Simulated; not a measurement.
# Relaxation around Fe on the Li site in LiCl

Fe on the Li site in LiCl, a crystal with space group Fm3̄m: charge state +2, in a supercell of 64 atoms whose total spin moment was set to 5 μB. The atoms were relaxed with LDA.

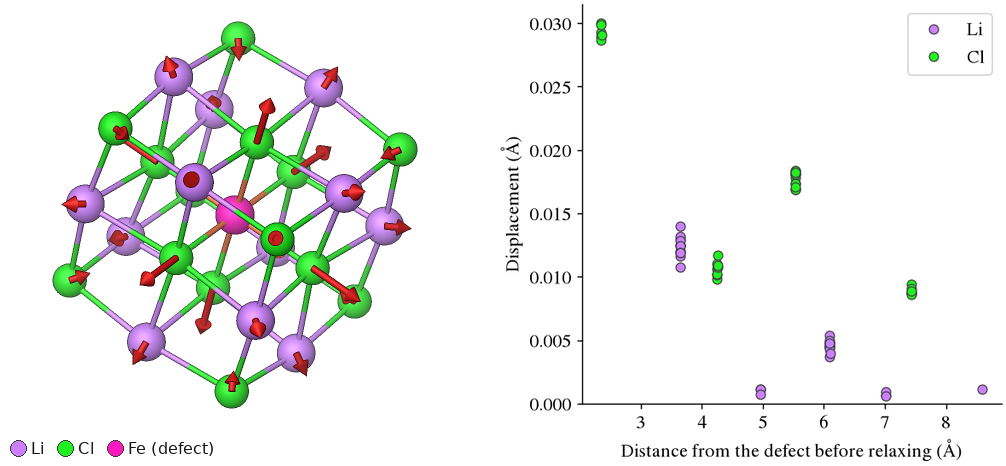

Left: the surroundings of the defect before relaxing, with arrows 50 times as long as the displacements. Right: how far each other atom moves.

The nearest neighbours of the Fe atom are six Cl. Their distance from it grows from 2.35 to 2.38 Å on average. The largest displacement of another atom is 0.03 Å; beyond 5.0 Å, half the shortest distance between a defect and its periodic image, no atom moves by more than 0.02 Å.

Cost of the run (relaxation of atoms, from a saved state, LDA, spin-polarised, Li31FeCl32, 64 atoms, charge +2, k-mesh 1×1×1, cutoff 420 eV): 41 s of wall time on 4 threads of Arm Neoverse V2, shared host. The earlier runs whose files it reads are not counted.
